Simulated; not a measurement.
**Hg3H2: a trial structure relaxed**

Where does Hg3H2 go from the start given, Mg3P2 type (Pn-3m, No. 224)?

Computed with an electronic-structure code (DFT PBE, scalar-relativistic, plane waves, PAW, unless a step's input says otherwise).

## (1) The starting structure

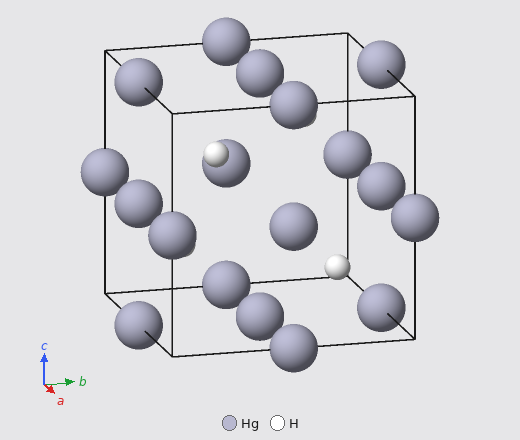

Start, viewed slightly off an axis; mercury light grey, hydrogen white. Atoms on the faces are drawn again on the opposite ones.

As a file:

```
CELL_PARAMETERS angstrom
5.85228 0.00000 0.00000
0.00000 5.85228 0.00000
0.00000 0.00000 5.85228
ATOMIC_POSITIONS crystal
Hg 0.00000 0.50000 0.50000
Hg 0.00000 0.50000 0.00000
Hg 0.50000 0.00000 0.50000
Hg 0.00000 0.00000 0.50000
Hg 0.50000 0.00000 0.00000
Hg 0.50000 0.50000 0.00000
H 0.25000 0.25000 0.25000
H 0.25000 0.75000 0.75000
H 0.75000 0.75000 0.25000
H 0.75000 0.25000 0.75000
```

## (2) Probe: one point at the start

Contents of input.yaml:

```yaml
crystal:
  lattice:
    - [5.8522834758, 0.0, 0.0]
    - [0.0, 5.8522834758, 0.0]
    - [0.0, 0.0, 5.8522834758]
  atoms:
    - { symbol: Hg, position: [0.0, 0.5, 0.5] }
    - { symbol: Hg, position: [0.0, 0.5, 0.0] }
    - { symbol: Hg, position: [0.5, 0.0, 0.5] }
    - { symbol: Hg, position: [0.0, 0.0, 0.5] }
    - { symbol: Hg, position: [0.5, 0.0, 0.0] }
    - { symbol: Hg, position: [0.5, 0.5, 0.0] }
    - { symbol: H, position: [0.25, 0.25, 0.25] }
    - { symbol: H, position: [0.25, 0.75, 0.75] }
    - { symbol: H, position: [0.75, 0.75, 0.25] }
    - { symbol: H, position: [0.75, 0.25, 0.75] }
basis:
  ecutwfc: 420
kpoints:
  mp_grid: { grid: [4, 4, 4] }
hamiltonian:
  xc: pbe
scf:
  occupations: { method: gaussian, width: 0.1 }
  lower_state_search: "off"
output:
  forces: true
  stress: true
  eigenvalues: true
```

Command:

```bash
$ dft run input.yaml --threads 1 --pin off --max-ram 2560MiB --backend cpu --events-out ev --progress --plain --runs-dir out
```

The log of the run (excerpt; [...] marks lines left out):

```text
[...]
SCF converged after 7 iterations
Free energy (F): -82937.661521 eV
[...]
E sigma→0 (E₀):  -82937.660656 eV
Entropy (-TS):   -0.001729 eV (-0.173 meV/atom)
Fermi energy:    9.856650 eV
[...]
--- Forces (eV/Å), atoms counted from 1 ---
  atom   1  Hg     0.00000000     0.00000000     0.00000000
  atom   2  Hg     0.00000000     0.00000000     0.00000000
  atom   3  Hg     0.00000000     0.00000000    -0.00000000
  atom   4  Hg     0.00000000    -0.00000000     0.00000000
  atom   5  Hg     0.00000000    -0.00000000    -0.00000000
  atom   6  Hg     0.00000000    -0.00000000    -0.00000000
  atom   7  H      0.00000000     0.00000000     0.00000000
  atom   8  H      0.00000000    -0.00000000    -0.00000000
[...]
--- Stress (GPa, compression-positive) ---
        0.989044       0.000000       0.000000
        0.000000       0.989044       0.000000
       -0.000000       0.000000       0.989044
  P = ⅓ Tr σ = 0.9890 GPa (9.890 kbar)
--- Band table (eV; the first three rows and the last of 10) ---
[...]
```

Wall time 7.5 s (1 thread of Arm Neoverse V2, shared host); peak memory 0.44 GiB.

The probe gives pressure 1.0 GPa, largest force 0.00 eV/Å, gap on this mesh none (metal). By this gap the next run takes a mesh of 6×6×6.

## (3) Full relaxation

input.yaml: that of step 2 with these lines changed.

```diff
@@ -19,3 +19,3 @@
 kpoints:
-  mp_grid: { grid: [4, 4, 4] }
+  mp_grid: { grid: [6, 6, 6] }
 hamiltonian:
@@ -24,3 +24,2 @@
   occupations: { method: gaussian, width: 0.1 }
-  lower_state_search: "off"
 output:
@@ -29 +28,6 @@
   eigenvalues: true
+relax:
+  adjacent_minimum: "off"
+  f_tol: 0.01
+  max_steps: 80
+  cell: { stress_tol: 0.05 }
```

Command:

```bash
$ dft run input.yaml --threads 1 --pin off --max-ram 2560MiB --backend cpu --events-out ev --progress --plain --runs-dir out
```

The log of the run (excerpt; [...] marks lines left out):

```text
Warning: RAYON_NUM_THREADS=1 ignored (pool sized by the plan → 1); use --threads N
[...]
Pseudopotentials: kind: paw
Pseudopotential: Hg, paw, valence charge 20, recommended cutoff 420 eV (normal), Hg.paw
Pseudopotential: H, paw, valence charge 1, recommended cutoff 420 eV (normal), H.paw
Functional definition: PBE
[...]
Crystal: 10 atoms, lattice volume = 200.436 Å³
Basis set: ecut = 420 eV, 3887 PW (Γ), exchange–correlation on 80×80×80 points (8 copies of the dense FFT grid, shifted against one another)
Bands: 75, of which v1, the nominal top of the filled ones, is band 62 counted from 1 (61 counted from 0)
Symmetry: 48 space group operations
Space group: Pn-3m (ITA 224), of the structure as read, at distance tolerance 5.9e-5 Å
k-points: 20 of 216
[...]
SCF iter   1: F=—  HF=-82937.606214 eV  |F-HF|=—  |Δ(HF+E_count)|=         —  Δρ=2.21e-3  dr2=1.72e-2  ethr=1.77e-3  ⟨swp⟩=5.5  Hψ=5079  notcnv=0  defer=18
[...]
  F+E_penalty+E_count = -82937.62274071 eV   max|allowed force component| = 2.984e-17 eV/Å   (the final SCF, on the basis selected at the relaxed cell)
  cell:  # Å, volume = 205.6134 Å³
    - [5.902243817486359, 1.0913603018194335e-33, 7.703719777548943e-34]
    - [1.0913603018194335e-33, 5.902243817486359, 9.62964972193618e-35]
    - [5.135813185032629e-34, 3.209883240645393e-35, 5.902243817486359]
  atoms:
    - { symbol: Hg, position: [1.9818265769376014e-36, 0.5, 0.5] }
    - { symbol: Hg, position: [-2.749918282702074e-35, 0.5, -1.8060546284273789e-34] }
    - { symbol: Hg, position: [0.5, 7.147430768285254e-36, 0.5] }
    - { symbol: Hg, position: [9.780581971589377e-36, -1.8905554286375617e-35, 0.5] }
    - { symbol: Hg, position: [0.5, -3.1932046813706053e-35, 1.8687874740195225e-34] }
    - { symbol: Hg, position: [0.5, 0.5, 5.8790617590451924e-36] }
    - { symbol: H, position: [0.25, 0.25, 0.25] }
    - { symbol: H, position: [0.25, 0.75, 0.75] }
    - { symbol: H, position: [0.75, 0.75, 0.25] }
    - { symbol: H, position: [0.75, 0.25, 0.75] }
```

Run time: 66 s. Hardware: 1 thread of Arm Neoverse V2, shared host; peak memory 0.54 GiB.

The steps of the relaxation:

```csv
step,energy from step 1 (eV/cell),largest force component (eV/Å),pressure (GPa),volume (Å³)
1,0.0000,0.0000,0.82,200.44
2,-0.0079,0.0000,-0.29,207.52
3,-0.0106,0.0000,-0.02,205.61
4,-0.0128,0.0000,-0.02,205.61
```

Step 1 is the start. Step 4 repeats the geometry before it on a plane-wave basis chosen anew for that cell, so its energy need not be comparable with the rows above.

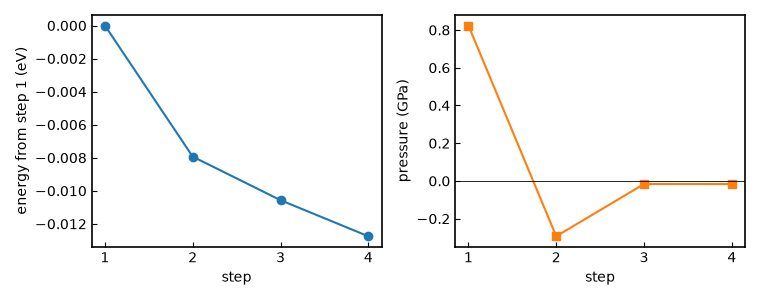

Energy and pressure along the relaxation.

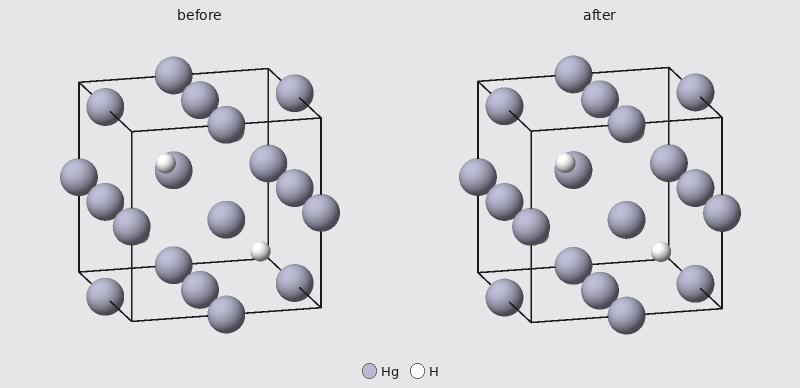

The structure before (left) and after (right) the relaxation, drawn at the same scale. The change is too small to see at this scale.

|  | before | after | change |
| --- | --- | --- | --- |
| a (Å) | 5.852 | 5.902 | +0.9 % |
| b (Å) | 5.852 | 5.902 | +0.9 % |
| c (Å) | 5.852 | 5.902 | +0.9 % |
| volume (Å³/atom) | 20.04 | 20.56 | +2.6 % |
| shortest distance (Å) | 2.534 | 2.556 | +0.9 % |
| space group (0.01 Å) | Pn-3m | Pn-3m | same |

Forces and stress were held to the start's 48 operations: a distortion of lower symmetry was not tested.

## (4) Results

Formation energies count from the elements, computed with the same settings in runs not shown here.

```
                          quantity                                                                      value
                              cell  a = 5.902 Å, b = 5.902 Å, c = 5.902 Å, α = 90.00°, β = 90.00°, γ = 90.00°
                       space group                                                            Pn-3m (No. 224)
                            volume                                                              20.56 Å³/atom
                   gap on the mesh                                                               none (metal)
formation energy from the elements                                                             +0.652 eV/atom
```

**Reading.** The space group stayed Pn-3m, and from the first guess the volume went from 20.04 to 20.56 Å³/atom. The formation energy of +0.65 eV/atom is positive, so the elements lie lower than this structure; another structure of the compound can lie lower. Spin-orbit coupling is left out for Hg.
